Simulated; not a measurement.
# TaBr: one candidate of a structure search, part 2 of 2

Where does this trial cell of TaBr go when cell and atoms are let free?

DFT PBE, scalar-relativistic, plane waves, PAW. The steps go on from the part before.

### Step 5. Final relaxation

The end of the coarse run is made exact in the group found at a tolerance of 0.06 Å and reduced to its primitive cell.

input.yaml reads:

```yaml
crystal:
  lattice:
    - [0.0, 2.7111433551, 2.7111433551]
    - [2.7111433551, 0.0, 2.7111433551]
    - [2.7111433551, 2.7111433551, 0.0]
  atoms:
    - { symbol: Ta, position: [0.5, 0.5, 0.5], spin: 0.25 }
    - { symbol: Br, position: [0.0, 0.0, 0.0] }
basis:
  ecutwfc: 420
kpoints:
  mp_grid: { grid: [18, 18, 18] }
hamiltonian:
  xc: pbe
scf:
  occupations: { method: gaussian, width: 0.1 }
output:
  forces: true
  stress: true
  eigenvalues: true
  populations: true
  write_density: true
  write_potential: true
  elf: true
  volumetric_format: npy
magnetization:
  spin_polarized: true
relax:
  adjacent_minimum: "off"
  f_tol: 0.01
  max_steps: 80
  cell: { stress_tol: 0.05 }
```

On the command line:

```console
> dft run input.yaml --threads 1 --pin off --max-ram 2560MiB --backend cpu --events-out ev --progress --plain --runs-dir out
```

Log, cut to the lines that bear on the results:

```text
Warning: RAYON_NUM_THREADS=1 ignored (pool sized by the plan → 1); use --threads N
[...]
Pseudopotentials: kind: paw
Pseudopotential: Ta, paw, valence charge 13, recommended cutoff 420 eV (normal), Ta.paw
Pseudopotential: Br, paw, valence charge 7, recommended cutoff 420 eV (normal), Br.paw
Functional definition: PBE
[...]
Crystal: 2 atoms, lattice volume = 39.855 Å³
Basis set: ecut = 420 eV, 749 PW (Γ), exchange–correlation on 54×54×54 points (8 copies of the dense FFT grid, shifted against one another)
Bands: 15, of which v1, the nominal top of the filled ones, is band 10 counted from 1 (9 counted from 0)
Symmetry: 48 space group operations
Space group: Fm-3m (ITA 225), of the structure as read, at distance tolerance 3.4e-5 Å
Magnetic group: BNS 225.116 (UNI 1618), of the structure as read, at distance tolerance 3.4e-5 Å
k-points: 195 of 5832
[...]
Starting moments: Σ|m| = 0.25 μB on 1 of 2 sites
[...]
WARN: the starting moments were not kept: the SCF closed with an absolute magnetisation of 5.3e-6 μB, where they sum to 0.25 μB in size (1 site). That is at most 0.1 of that sum. Measured as dr2_m measures the in/out step, that magnetisation stands 3.8e-12 eV from none, at or under the [...]
       -0.006641      -0.000000      -0.000000
       -0.000000      -0.006641      -0.000000
       -0.000000      -0.000000      -0.006641
  P = ⅓ Tr σ = -0.0066 GPa (-0.066 kbar)
--- Band table (eV; the first three rows and the last of 390) ---
  k-point 0 ↑: bands = ["-54.1770", "-20.7007", "-20.7007", "-20.7007", "-4.6223", "9.1714", "9.1714", "9.1714", "12.9946", "12.9946", "12.9946", "13.1219", "13.4847", "13.4847", "21.5593"]
[...]
--- Relaxed structure (3 steps of the walk, 3 accepted, 1 SCFs on fresh bases) ---
  F+E_penalty+E_count = -12712.23937482 eV   max|allowed force component| = 1.058e-29 eV/Å   (the final SCF, on the basis selected at the relaxed cell)
  cell:  # Å, volume = 40.2430 Å³
    - [-7.643058049343385e-35, 2.7199022260656998, 2.7199022260656998]
    - [2.7199022260656998, -7.641472520145256e-35, 2.7199022260656998]
    - [2.7199022260656998, 2.7199022260656998, 1.5287701627884897e-34]
  atoms:
    - { symbol: Ta, position: [0.5, 0.5, 0.5] }
    - { symbol: Br, position: [-1.8499363207840663e-36, 1.294955424547635e-36, 4.624840801993143e-36] }
--- Löwdin populations: 2 sites ---
  site symbol       q [e]    m [muB]
     0     Ta     13.0798     0.0000
     1     Br      6.6808     0.0000
  spilling = 0.011972 (of n_electrons = 20.000000)
```

It took 41 s on 1 thread of Intel Xeon 6975P-C (Granite Rapids), shared host; peak memory 0.55 GiB.

The steps of the relaxation:

| step | E - E(step 1) (eV/cell) | largest force component (eV/Å) | pressure (GPa) | volume (Å³) |
| --- | --- | --- | --- | --- |
| 1 | 0.0000 | 0.0000 | 0.84 | 39.86 |
| 2 | -0.0006 | 0.0000 | -0.45 | 40.45 |
| 3 | -0.0009 | 0.0000 | -0.01 | 40.24 |
| 4 | -0.0010 | 0.0000 | -0.01 | 40.24 |

Step 1 is the start. Step 4 repeats the geometry before it on a plane-wave basis chosen anew for that cell, so its energy need not be comparable with the rows above.

Lengths and angles in the start's conventional setting:

|  | before | after | change |
| --- | --- | --- | --- |
| a (Å) | 5.422 | 5.440 | +0.3 % |
| b (Å) | 5.422 | 5.440 | +0.3 % |
| c (Å) | 5.422 | 5.440 | +0.3 % |
| volume (Å³/atom) | 19.93 | 20.12 | +1.0 % |
| shortest distance (Å) | 2.711 | 2.720 | +0.3 % |
| space group (0.01 Å) | Fm-3m | Fm-3m | same |

Forces and stress were held to the start's 48 operations: a distortion of lower symmetry was not tested.

Site by site:

| atom | Löwdin electrons |
| --- | --- |
| Ta1 | 13.08 |
| Br2 | 6.68 |

The Löwdin counts miss 0.24 of the 20 electrons, which the atomic orbitals do not span, so they are no charges.

Axes a, b and c in the maps are those of this run's conventional cell (a, b, c = 5.440, 5.440, 5.440 Å).

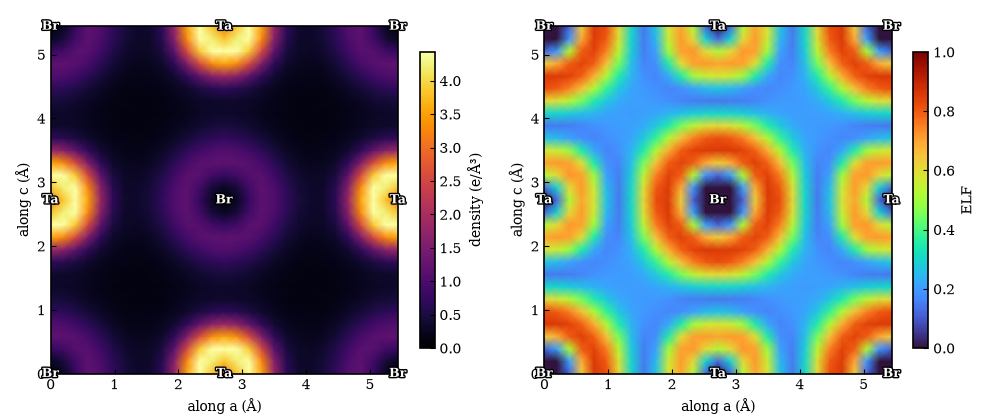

Density (left) and ELF (right) in a lattice plane of the grid's cell (edges 5.44 and 5.44 Å, at 0.000 of the third edge), which holds Ta and Br. Only atoms in the plane are labelled. Both are smooth fields of the valence electrons: close to the nuclei they are not physical.

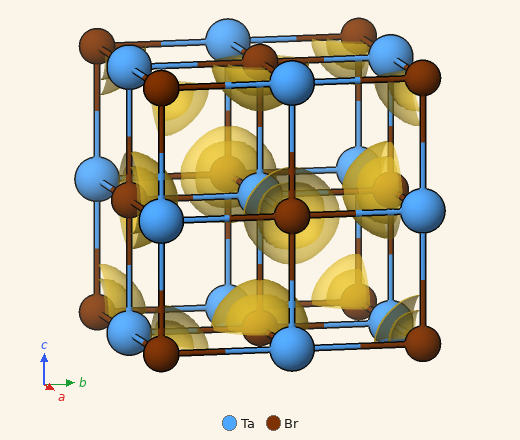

Surface of ELF = 0.80, drawn in one cell.

Outside the cores ELF peaks at 0.86 in the shell around Br, 0.8 Å from Br.

### Step 6. Summary of results

The summary covers parts 1 to 2. Changes of volume or cell count from the first structure of part 1.

```
                              quantity                                                                      value
symmetry at the end (tolerance 0.05 Å)                                                space group Fm-3m (No. 225)
                     conventional cell  a = 5.440 Å, b = 5.440 Å, c = 5.440 Å, α = 90.00°, β = 90.00°, γ = 90.00°
                                volume                                                              20.12 Å³/atom
              energy over the elements                                                              +1.60 eV/atom
                       gap on the mesh                                                               none (metal)
```

In words: The space group Fm-3m (No. 225) is kept, and the volume per atom shrinks by 22.6 % from the first guess. With a positive formation energy it can't be a ground state. No finished test with a distortion of lower symmetry is shown, so the end may be a saddle point. The runs treat Ta without spin-orbit coupling. Other magnetic orders were not searched.
